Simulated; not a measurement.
# ZnCd2S3: what a guessed cell relaxes into, part 2 of 3

The task: take a trial cell of ZnCd2S3 to zero force and stress.

DFT PBE, scalar-relativistic, plane waves, PAW. The steps go on from the part before.

**3. Coarse relaxation**

Edit input.yaml of step 2 so:

```diff
@@ -31 +31,6 @@
   eigenvalues: true
+relax:
+  adjacent_minimum: "off"
+  f_tol: 0.04
+  max_steps: 70
+  cell: { stress_tol: 0.4 }
```

Command:

```bash
dft run input.yaml --threads 1 --pin off --max-ram 2560MiB --backend cpu --events-out ev --progress --plain --runs-dir out
```

Log:

```text
Warning: RAYON_NUM_THREADS=1 ignored (pool sized by the plan → 1); use --threads N
Engine: dft, x86_64-unknown-linux-gnu
Pseudopotentials: kind: paw
Pseudopotential: Zn, paw, valence charge 12, recommended cutoff 420 eV (normal), Zn.paw
Pseudopotential: Cd, paw, valence charge 20, recommended cutoff 420 eV (normal), Cd.paw
Pseudopotential: S, paw, valence charge 6, recommended cutoff 420 eV (normal), S.paw
Functional definition: PBE
  parameter kappa = 0.804
  parameter beta = 0.06672455060314922
  exchange = pbe_x(kappa = kappa, mu = beta*pi^2/3)
  correlation = pbe_c(beta = beta)
Crystal: 12 atoms, lattice volume = 266.962 Å³
Basis set: ecut = 420 eV, 5273 PW (Γ), exchange–correlation on 54×54×270 points (8 copies of the dense FFT grid, shifted against one another)
Bands: 84, of which v1, the nominal top of the filled ones, is band 70 counted from 1 (69 counted from 0)
Symmetry: 12 space group operations
Space group: P63mc (ITA 186), of the structure as read, at distance tolerance 6.4e-5 Å
k-points: 7 of 36
Non-local potential: Zn, projectors of the file, l = 0: 2, l = 1: 2, l = 2: 3, l = 3: 1
Non-local potential: Cd, projectors of the file, l = 0: 3, l = 1: 2, l = 2: 2, l = 3: 1
Non-local potential: S, projectors of the file, l = 0: 2, l = 1: 2, l = 2: 2
PAW form: soft (Blöchl's): semilocal exchange-correlation on the pseudo side does not see the compensation charge
PAW one-centre angular grid: Zn, 590 points (default); XC on 64 Gauss nodes
PAW one-centre angular grid: Cd, 590 points (default); XC on 64 Gauss nodes
PAW one-centre angular grid: S, 110 points (default); XC on 64 Gauss nodes
Initial density: superposition of atomic densities (neutral atoms: chi_scale 0, normalization atom), corrected by the library's trained network
Initial wavefunctions: pseudopotential atomic-orbital guess
Functional: x = pbe(κ = 0.804, μ = 0.2195149727645171), c = pbe(β = 0.06672455060314922)
SCF iter   1: F=—  HF=-45075.649722 eV  |F-HF|=—  |Δ(HF+E_count)|=         —  Δρ=6.89e-4  dr2=5.62e-3  ethr=1.77e-3  ⟨swp⟩=8.9  Hψ=2336  notcnv=0  defer=2
preconditioner: auto → Resta (q_TF=auto, 2.450 Å⁻¹)  ε∞=5.4  [insulator: Δε(μ)=1.380 eV  Ē_g=11.240 eV  σ=0.100 eV  W_gap=1.00  n_scr=80 (ndim 8)  ℏωp=23.6 eV  f_vac=0.084  D(μ)=0.00/eV (n_scr^D=0)  ε∞_Penn≈5.4]
SCF iter   2: F=—  HF=-45075.653080 eV  |F-HF|=—  |Δ(HF+E_count)|=   3.36e-3  Δρ=3.55e-4  dr2=1.46e-3  ethr=4.01e-6  ⟨swp⟩=2.0  Hψ=1055  notcnv=0  defer=3
SCF iter   3: F=—  HF=-45075.653055 eV  |F-HF|=—  |Δ(HF+E_count)|=   2.56e-5  Δρ=2.60e-4  dr2=2.77e-4  ethr=1.04e-6  ⟨swp⟩=2.0  Hψ=731  notcnv=0  defer=3
SCF iter   4: F=—  HF=-45075.652986 eV  |F-HF|=—  |Δ(HF+E_count)|=   6.87e-5  Δρ=1.11e-4  dr2=6.06e-5  ethr=1.98e-7  ⟨swp⟩=2.0  Hψ=737  notcnv=0  defer=3
SCF iter   5: F=—  HF=-45075.653031 eV  |F-HF|=—  |Δ(HF+E_count)|=   4.48e-5  Δρ=5.35e-5  dr2=1.46e-5  ethr=4.33e-8  ⟨swp⟩=2.0  Hψ=726  notcnv=0  defer=3
SCF iter   6: F=—  HF=-45075.653032 eV  |F-HF|=—  |Δ(HF+E_count)|=   1.51e-6  Δρ=1.81e-5  dr2=1.20e-6  ethr=1.04e-8  ⟨swp⟩=2.0  Hψ=889  notcnv=0  defer=3
SCF iter   7: F=—  HF=-45075.653033 eV  |F-HF|=—  |Δ(HF+E_count)|=   1.12e-6  Δρ=7.61e-6  dr2=1.72e-7  ethr=8.58e-10  ⟨swp⟩=2.0  Hψ=889  notcnv=0  defer=3
SCF iter   8: F=-45075.653034 eV  HF=-45075.653034 eV  |F-HF|=2.61e-8  |Δ(HF+E_count)|=   2.55e-7  Δρ=2.10e-6  dr2=1.31e-8  ethr=7.14e-11  ⟨swp⟩=9.3  Hψ=2507  notcnv=0
SCF 1 converged in 8 iterations: F = -45075.653034 eV  dr2 = 1.31e-8
relax step   1: F+E_penalty+E_count = -45075.65303356 eV  Δ(F+E_penalty+E_count) = +0.000e0 eV  max|allowed force component| = 1.351e0 eV/Å  Δτ_max = 0.0000 Å  P = +6.144 GPa  Ω = 266.962 Å³  (8 SCF iters, dr2 threshold 1.00e-7 eV, accepted)
Crystal: 12 atoms, lattice volume = 287.278 Å³
Basis set: ecut = 420 eV, 5599 PW (Γ), exchange–correlation on 54×54×270 points (8 copies of the dense FFT grid, shifted against one another)
Initial density: handed on by an earlier stage of this run
Initial wavefunctions: those handed on with the density
iter 1 solved again at ethr=8.54e-5 eV; its pass at ethr=3.10e-3 eV (dr2=1.20e-1 eV) is discarded
SCF iter   1: F=—  HF=-45076.432944 eV  |F-HF|=—  |Δ(HF+E_count)|=         —  Δρ=7.38e-3  dr2=1.21e-1  ethr=8.54e-5  ⟨swp⟩=1.0  Hψ=2620  notcnv=0
preconditioner: auto → Resta (q_TF=auto, 2.420 Å⁻¹)  ε∞=5.4  [insulator: Δε(μ)=1.174 eV  Ē_g=10.908 eV  σ=0.100 eV  W_gap=1.00  n_scr=80 (ndim 8)  ℏωp=22.8 eV  f_vac=0.118  D(μ)=0.00/eV (n_scr^D=0)  ε∞_Penn≈5.4]
SCF iter   2: F=—  HF=-45076.415821 eV  |F-HF|=—  |Δ(HF+E_count)|=   1.71e-2  Δρ=3.86e-3  dr2=2.94e-2  ethr=8.54e-5  ⟨swp⟩=2.4  Hψ=927  notcnv=0
SCF iter   3: F=—  HF=-45076.415206 eV  |F-HF|=—  |Δ(HF+E_count)|=   6.16e-4  Δρ=8.52e-4  dr2=2.91e-3  ethr=2.10e-5  ⟨swp⟩=2.4  Hψ=827  notcnv=0
SCF iter   4: F=—  HF=-45076.415880 eV  |F-HF|=—  |Δ(HF+E_count)|=   6.75e-4  Δρ=3.85e-4  dr2=4.81e-4  ethr=2.08e-6  ⟨swp⟩=2.0  Hψ=946  notcnv=0
SCF iter   5: F=—  HF=-45076.416289 eV  |F-HF|=—  |Δ(HF+E_count)|=   4.09e-4  Δρ=2.31e-4  dr2=1.21e-4  ethr=3.43e-7  ⟨swp⟩=2.0  Hψ=1124  notcnv=0  defer=1
SCF iter   6: F=—  HF=-45076.416298 eV  |F-HF|=—  |Δ(HF+E_count)|=   9.38e-6  Δρ=1.07e-4  dr2=2.65e-5  ethr=8.64e-8  ⟨swp⟩=2.0  Hψ=750  notcnv=0  defer=1
SCF iter   7: F=—  HF=-45076.416310 eV  |F-HF|=—  |Δ(HF+E_count)|=   1.12e-5  Δρ=2.79e-5  dr2=2.48e-6  ethr=1.89e-8  ⟨swp⟩=2.0  Hψ=888  notcnv=0  defer=1
SCF iter   8: F=-45076.416314 eV  HF=-45076.416314 eV  |F-HF|=2.28e-7  |Δ(HF+E_count)|=   4.17e-6  Δρ=5.94e-6  dr2=1.51e-7  ethr=8.57e-10  ⟨swp⟩=9.7  Hψ=2712  notcnv=0
SCF 2 converged in 8 iterations: F = -45076.416314 eV  dr2 = 1.51e-7
relax step   2: F+E_penalty+E_count = -45076.41631391 eV  Δ(F+E_penalty+E_count) = -7.633e-1 eV  max|allowed force component| = 1.823e-1 eV/Å  Δτ_max = 0.1579 Å  P = +0.204 GPa  Ω = 287.278 Å³  energy of the carried Pulay correction = -5.572e-3 eV  (8 SCF iters, dr2 threshold 1.20e-6 eV, accepted)
Crystal: 12 atoms, lattice volume = 288.374 Å³
Basis set: ecut = 420 eV, 5623 PW (Γ), exchange–correlation on 54×54×270 points (8 copies of the dense FFT grid, shifted against one another)
iter 1 solved again at ethr=1.35e-6 eV; its pass at ethr=3.10e-3 eV (dr2=1.89e-3 eV) is discarded
SCF iter   1: F=—  HF=-45076.425528 eV  |F-HF|=—  |Δ(HF+E_count)|=         —  Δρ=9.70e-4  dr2=1.91e-3  ethr=1.35e-6  ⟨swp⟩=2.1  Hψ=3001  notcnv=0
preconditioner: auto → Resta (q_TF=auto, 2.419 Å⁻¹)  ε∞=5.4  [insulator: Δε(μ)=1.172 eV  Ē_g=10.887 eV  σ=0.100 eV  W_gap=1.00  n_scr=80 (ndim 8)  ℏωp=22.7 eV  f_vac=0.108  D(μ)=0.00/eV (n_scr^D=0)  ε∞_Penn≈5.4]
SCF iter   2: F=—  HF=-45076.425184 eV  |F-HF|=—  |Δ(HF+E_count)|=   3.44e-4  Δρ=5.19e-4  dr2=6.23e-4  ethr=1.35e-6  ⟨swp⟩=1.0  Hψ=588  notcnv=0
SCF iter   3: F=—  HF=-45076.425405 eV  |F-HF|=—  |Δ(HF+E_count)|=   2.21e-4  Δρ=1.58e-4  dr2=8.20e-5  ethr=4.45e-7  ⟨swp⟩=2.1  Hψ=867  notcnv=0
SCF iter   4: F=—  HF=-45076.425388 eV  |F-HF|=—  |Δ(HF+E_count)|=   1.65e-5  Δρ=9.99e-5  dr2=3.05e-5  ethr=5.86e-8  ⟨swp⟩=2.0  Hψ=835  notcnv=0
SCF iter   5: F=—  HF=-45076.425383 eV  |F-HF|=—  |Δ(HF+E_count)|=   5.57e-6  Δρ=3.97e-5  dr2=5.80e-6  ethr=2.18e-8  ⟨swp⟩=2.0  Hψ=771  notcnv=0
SCF iter   6: F=-45076.425383 eV  HF=-45076.425383 eV  |F-HF|=1.71e-8  |Δ(HF+E_count)|=   1.50e-7  Δρ=1.11e-5  dr2=5.69e-7  ethr=8.57e-10  ⟨swp⟩=6.0  Hψ=2991  notcnv=0
SCF 3 converged in 6 iterations: F = -45076.425383 eV  dr2 = 5.69e-7
relax step   3: F+E_penalty+E_count = -45076.42538276 eV  Δ(F+E_penalty+E_count) = -9.069e-3 eV  max|allowed force component| = 8.267e-2 eV/Å  Δτ_max = 0.0181 Å  P = -0.007 GPa  Ω = 288.374 Å³  energy of the carried Pulay correction = -5.861e-3 eV  (6 SCF iters, dr2 threshold 1.20e-6 eV, accepted)
[... 10 lines left out ...]
relax step   4: F+E_penalty+E_count = -45076.42692419 eV  Δ(F+E_penalty+E_count) = -1.541e-3 eV  max|allowed force component| = 2.052e-2 eV/Å  Δτ_max = 0.0103 Å  P = +0.002 GPa  Ω = 288.403 Å³  energy of the carried Pulay correction = -5.869e-3 eV  (6 SCF iters, dr2 threshold 4.27e-7 eV, accepted)
Basis set: ecut = 420 eV, 5623 PW (Γ), exchange–correlation on 60×60×270 points (8 copies of the dense FFT grid, shifted against one another)
Initial wavefunctions: pseudopotential atomic-orbital guess (no wavefunctions were taken with the density)
iter 1 solved again at ethr=1.57e-7 eV; its pass at ethr=3.10e-3 eV (dr2=2.20e-4 eV) is discarded
SCF iter   1: F=—  HF=-45076.423304 eV  |F-HF|=—  |Δ(HF+E_count)|=         —  Δρ=3.68e-4  dr2=1.91e-5  ethr=1.57e-7  ⟨swp⟩=3.0  Hψ=3975  notcnv=0
preconditioner: auto → Resta (q_TF=auto, 2.419 Å⁻¹)  ε∞=5.4  [insulator: Δε(μ)=1.186 eV  Ē_g=10.888 eV  σ=0.100 eV  W_gap=1.00  n_scr=80 (ndim 8)  ℏωp=22.7 eV  f_vac=0.107  D(μ)=0.00/eV (n_scr^D=0)  ε∞_Penn≈5.4]
SCF iter   2: F=—  HF=-45076.429943 eV  |F-HF|=—  |Δ(HF+E_count)|=   6.64e-3  Δρ=2.00e-4  dr2=1.41e-5  ethr=1.36e-8  ⟨swp⟩=2.0  Hψ=961  notcnv=0
SCF iter   3: F=—  HF=-45076.431959 eV  |F-HF|=—  |Δ(HF+E_count)|=   2.02e-3  Δρ=6.71e-5  dr2=6.89e-7  ethr=1.01e-8  ⟨swp⟩=2.0  Hψ=783  notcnv=0
SCF iter   4: F=—  HF=-45076.432371 eV  |F-HF|=—  |Δ(HF+E_count)|=   4.12e-4  Δρ=7.58e-6  dr2=1.00e-7  ethr=4.92e-10  ⟨swp⟩=2.0  Hψ=956  notcnv=0
SCF iter   5: F=—  HF=-45076.432372 eV  |F-HF|=—  |Δ(HF+E_count)|=   4.07e-7  Δρ=2.37e-6  dr2=1.02e-8  ethr=7.16e-11  ⟨swp⟩=2.0  Hψ=768  notcnv=0
SCF iter   6: F=-45076.432372 eV  HF=-45076.432372 eV  |F-HF|=3.98e-8  |Δ(HF+E_count)|=   2.97e-8  Δρ=1.05e-6  dr2=2.59e-9  ethr=5.49e-12  ⟨swp⟩=5.6  Hψ=2141  notcnv=0
SCF 5 converged in 6 iterations: F = -45076.432372 eV  dr2 = 2.59e-9
relax step   5: F+E_penalty+E_count = -45076.43237175 eV  Δ(F+E_penalty+E_count) = -5.448e-3 eV  max|allowed force component| = 2.049e-2 eV/Å  Δτ_max = 0.0000 Å  P = -0.006 GPa  Ω = 288.403 Å³  stress off target by 5.47e-2 GPa  SCF on the basis re-selected at this cell (its energy is not comparable with the rows above)  (6 SCF iters)
basis re-selected at this cell: Δ(F+E_penalty+E_count) = -5.448e-3 eV, ΔP = -0.008 GPa vs the last step (what re-selecting the basis moved, of the pressure what is left beyond the Pulay correction that the steps carried, after the strain that the cell walked since its last selection, with what the two solves' SCF thresholds leave and, on support functions, any second-order correction that the steps lacked; it is no measure of the basis error at this ecutwfc). The dense FFT grid was sized anew with the basis: this SCF ran on 30×30×135 points, the steps before it on 27×27×135, so part of this shift can come from that change (see relax.cell in the input reference). This SCF's stress stands 5.47e-2 GPa from its target on what of the cell is left free (relax.cell.stress_tol is 4.00e-1 GPa) and its largest allowed force component is 2.05e-2 eV/Å (relax.f_tol is 4.00e-2 eV/Å): within both
SCF converged after 6 iterations
Free energy (F): -45076.432372 eV
Harris-Foulkes:  -45076.432372 eV  (|F-HF|=3.98e-8)
Internal energy: -45076.432372 eV  (E = F + TS)
E sigma→0 (E₀):  -45076.432372 eV
Fermi energy:    6.724258 eV
--- Per-component energies (eV) ---
  E_band       = -2078.316082
  E_kinetic    = 2918.500023
  E_local      = -20757.485412  (includes V_loc(G=0)·N_el)
  E_nonlocal   = 1536.101087
  E_hartree    = 9363.188613
  E_xc         = -1561.156626
  E_vxc        = -1511.226806  (∫ρ·V_xc dr)
  E_paw        = -23594.768020  (= ΣΔE_a)
  E_vpaw       = -2990.582356  (= ΣTr[D̂ρ^β])
  E_aug_tail   = -0.000653  (compensation charges beyond the density's cutoff)
  E_ewald      = -12980.811384
  E_smearing   = -0.000000  (= −TS)
  E_closure    = 0.000000  (closes the sum)
  Σ components = -45076.432372   (vs F -45076.432372, Δ=0.00e0)
--- Forces (eV/Å), atoms counted from 1 ---
  atom   1  Zn     0.00000000     0.00000000    -0.00432577
  atom   2  Zn    -0.00000000    -0.00000000    -0.00432577
  atom   3  Cd    -0.00000000    -0.00000000     0.02048923
  atom   4  Cd     0.00000000     0.00000000     0.02048923
  atom   5  Cd    -0.00000000    -0.00000000     0.01502964
  atom   6  Cd     0.00000000     0.00000000     0.01502964
  atom   7  S      0.00000000     0.00000000    -0.00772191
  atom   8  S     -0.00000000    -0.00000000    -0.00772191
  atom   9  S      0.00000000     0.00000000    -0.01907927
  atom  10  S     -0.00000000    -0.00000000    -0.01907927
  atom  11  S      0.00000000     0.00000000    -0.00438579
  atom  12  S     -0.00000000    -0.00000000    -0.00438579
  max |Σ_I F_I| component: 1.23e-5 eV/Å
--- Stress (GPa, compression-positive) ---
        0.018060      -0.000000      -0.000000
       -0.000000       0.018060       0.000000
       -0.000000       0.000000      -0.054724
  P = ⅓ Tr σ = -0.0062 GPa (-0.062 kbar)
--- Band table (eV; the first three rows and the last of 7) ---
  k-point 0: bands = ["-95.1583", "-95.1583", "-95.1538", "-95.1538", "-56.2329", "-56.2329", "-56.2329", "-56.2329", "-56.2276", "-56.2276", "-56.2276", "-56.2276", "-56.2256", "-56.2256", "-56.2235", "-56.2235", "-6.3115", "-6.2601", "-6.0445", "-5.9028", "-5.8165", "-5.7271", "-1.5116", "-1.5116", "-1.5109", "-1.5109", "-1.4906", "-1.4570", "-1.4570", "-1.4562", "-1.4562", "-1.4277", "-1.1673", "-1.1021", "-1.1021", "-1.1011", "-1.1011", "-1.0827", "-1.0827", "-1.0816", "-1.0816", "-1.0680", "0.0220", "0.0220", "0.0220", "0.0220", "0.1031", "0.2051", "0.3147", "0.3147", "0.3149", "0.3149", "1.5934", "2.5307", "2.6663", "4.3974", "4.5523", "5.2297", "5.2297", "5.2868", "5.2868", "5.6727", "5.6727", "5.8497", "5.8497", "5.9641", "6.0055", "6.0055", "6.1290", "6.1290", "7.3137", "8.3646", "8.5928", "8.8238", "9.1724", "9.4459", "11.8260", "12.3303", "12.3303", "12.3568", "12.4306", "12.4306", "12.4658", "12.5294"]
  k-point 1: bands = ["-95.1583", "-95.1583", "-95.1538", "-95.1538", "-56.2331", "-56.2331", "-56.2330", "-56.2330", "-56.2278", "-56.2278", "-56.2277", "-56.2277", "-56.2256", "-56.2256", "-56.2235", "-56.2234", "-6.1951", "-6.1491", "-5.9572", "-5.8352", "-5.7536", "-5.6787", "-1.4717", "-1.4710", "-1.4678", "-1.4455", "-1.4392", "-1.4334", "-1.4072", "-1.4064", "-1.4052", "-1.3602", "-1.1804", "-1.1470", "-1.1126", "-1.1086", "-1.1022", "-1.1012", "-1.0740", "-1.0729", "-1.0252", "-0.9729", "0.0343", "0.0372", "0.0563", "0.0563", "0.1388", "0.2182", "0.3082", "0.3137", "0.3157", "0.3160", "1.7800", "2.5527", "2.7225", "3.8387", "4.1436", "4.3989", "4.5060", "4.8622", "4.9034", "4.9291", "5.0043", "5.2753", "5.3996", "5.4558", "5.6265", "5.7944", "5.8418", "5.9514", "8.4369", "9.0999", "9.2491", "9.6535", "9.9774", "10.2519", "11.4747", "11.6723", "11.8431", "12.0548", "12.2784", "12.6790", "12.7702", "12.7820"]
  k-point 2: bands = ["-95.1583", "-95.1583", "-95.1538", "-95.1538", "-56.2334", "-56.2334", "-56.2331", "-56.2331", "-56.2281", "-56.2281", "-56.2278", "-56.2278", "-56.2256", "-56.2256", "-56.2234", "-56.2234", "-5.9342", "-5.9034", "-5.7760", "-5.7046", "-5.6358", "-5.5959", "-1.4207", "-1.4070", "-1.4064", "-1.4020", "-1.3272", "-1.3169", "-1.3161", "-1.3112", "-1.2390", "-1.1993", "-1.1708", "-1.1470", "-1.0753", "-1.0733", "-1.0729", "-1.0686", "-1.0472", "-1.0467", "-0.8430", "-0.8179", "0.0887", "0.1031", "0.1217", "0.1223", "0.2240", "0.2451", "0.3261", "0.3264", "0.3344", "0.3580", "2.0021", "2.0934", "2.4324", "2.6909", "2.8921", "3.2815", "3.5187", "3.9671", "4.2221", "4.4109", "4.5152", "4.8439", "4.9098", "5.0807", "5.2106", "5.3878", "5.4009", "5.5935", "9.1528", "9.3876", "9.7903", "9.9066", "10.3008", "10.5553", "10.6925", "10.8848", "11.7098", "11.8853", "12.4442", "12.8461", "13.0422", "13.0685"]
  k-point 6: bands = ["-95.1583", "-95.1583", "-95.1538", "-95.1538", "-56.2334", "-56.2334", "-56.2333", "-56.2333", "-56.2281", "-56.2281", "-56.2280", "-56.2280", "-56.2255", "-56.2255", "-56.2234", "-56.2234", "-5.6793", "-5.6793", "-5.6271", "-5.6271", "-5.5811", "-5.5811", "-1.3872", "-1.3851", "-1.3648", "-1.3648", "-1.3170", "-1.3170", "-1.1628", "-1.1628", "-1.1564", "-1.1529", "-1.1277", "-1.1277", "-1.1103", "-1.1103", "-1.0995", "-1.0960", "-0.7696", "-0.7617", "-0.5496", "-0.5496", "0.1539", "0.1539", "0.2298", "0.2298", "0.2513", "0.2525", "0.3057", "0.3057", "0.5114", "0.5114", "1.8009", "1.8451", "2.2168", "2.2168", "2.4249", "2.4249", "3.1583", "3.1583", "3.6409", "3.8997", "4.0708", "4.0708", "4.3689", "4.3689", "4.4978", "4.7723", "4.8718", "4.8718", "10.3573", "10.3573", "10.5295", "10.9125", "10.9125", "11.1343", "11.4085", "11.4767", "11.4767", "11.6182", "12.6494", "12.6494", "12.8662", "13.3226"]
--- Relaxed structure (4 steps of the walk, 4 accepted, 1 SCFs on fresh bases) ---
  F+E_penalty+E_count = -45076.43237175 eV   max|allowed force component| = 2.049e-2 eV/Å   (the final SCF, on the basis selected at the relaxed cell)
  cell:  # Å, volume = 288.4027 Å³
    - [4.067936532561624, 2.953220723894076e-9, -2.9515275412042946e-27]
    - [-2.0339682688383762, 3.522936376704539, -3.520914666617896e-18]
    - [-3.8632569371844166e-33, -1.9933383452797593e-17, 20.12427983289609]
  atoms:
    - { symbol: Zn, position: [-1.777171030788885e-21, -3.5543420571170685e-21, 3.3929285919482616e-5] }
    - { symbol: Zn, position: [-1.7771710308123372e-21, -3.554342057147658e-21, 0.5000339292859196] }
    - { symbol: Cd, position: [0.3333333333333335, 0.6666666666666667, 0.16375525858095027] }
    - { symbol: Cd, position: [0.6666666666666667, 0.33333333333333337, 0.6637552585809504] }
    - { symbol: Cd, position: [0.6666666666666667, 0.33333333333333337, 0.3381613926264164] }
    - { symbol: Cd, position: [0.3333333333333335, 0.6666666666666667, 0.8381613926264166] }
    - { symbol: S, position: [4.2181620976057597e-19, 8.436324184603398e-19, 0.1169467949125917] }
    - { symbol: S, position: [4.2181620976055334e-19, 8.436324184603099e-19, 0.6169467949125917] }
    - { symbol: S, position: [0.3333333333333335, 0.6666666666666667, 0.29061527041338764] }
    - { symbol: S, position: [0.6666666666666667, 0.33333333333333337, 0.7906152704133879] }
    - { symbol: S, position: [0.6666666666666667, 0.33333333333333337, 0.4654873541807349] }
    - { symbol: S, position: [0.3333333333333335, 0.6666666666666667, 0.9654873541807348] }
```

It took 81 s on 1 thread of Intel Xeon Platinum 8259CL at 2.50GHz (Skylake/Cascade Lake), shared host; peak memory 0.61 GiB.

Relaxation path:

| step | E - E(step 1) (eV/cell) | largest force component (eV/Å) | pressure (GPa) | volume (Å³) |
| --- | --- | --- | --- | --- |
| 1 | 0.0000 | 1.3514 | 6.14 | 266.96 |
| 2 | -0.7633 | 0.1823 | 0.20 | 287.28 |
| 3 | -0.7723 | 0.0827 | -0.01 | 288.37 |
| 4 | -0.7739 | 0.0205 | 0.00 | 288.40 |
| 5 | -0.7793 | 0.0205 | -0.01 | 288.40 |

Step 1 is the start. Step 5 repeats the geometry before it on a plane-wave basis chosen anew for that cell, so its energy need not be comparable with the rows above.

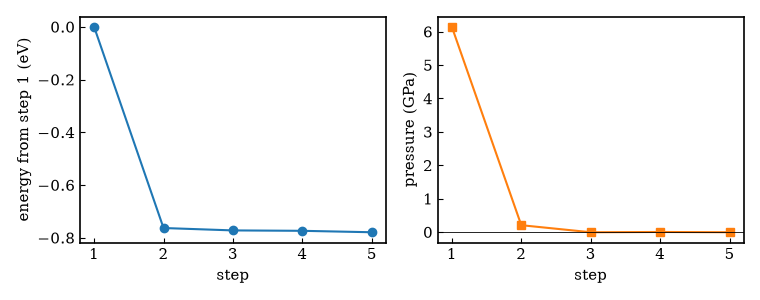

Energy and pressure along the relaxation.

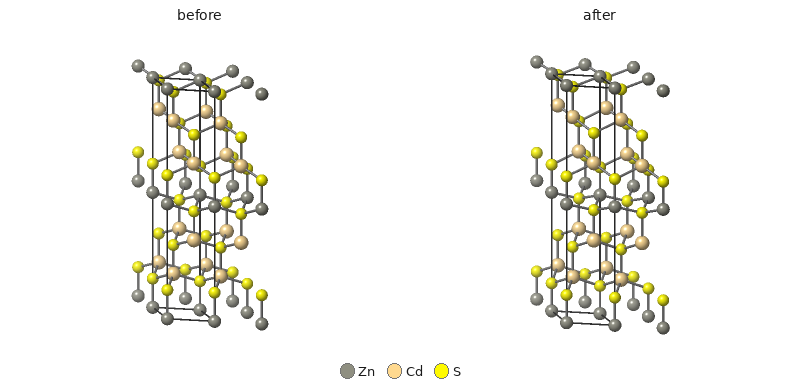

The structure before (left) and after (right) the relaxation, drawn at the same scale.

|  | before | after | change |
| --- | --- | --- | --- |
| a (Å) | 3.976 | 4.068 | +2.3 % |
| b (Å) | 3.976 | 4.068 | +2.3 % |
| c (Å) | 19.496 | 20.124 | +3.2 % |
| volume (Å³/atom) | 22.25 | 24.03 | +8.0 % |
| shortest distance (Å) | 2.435 | 2.353 | -3.4 % |
| space group (0.01 Å) | P6_3mc | P6_3mc | same |

The run keeps the 12 symmetry operations of the start, so it could not have lowered the symmetry.

[end of part 2 of 3]
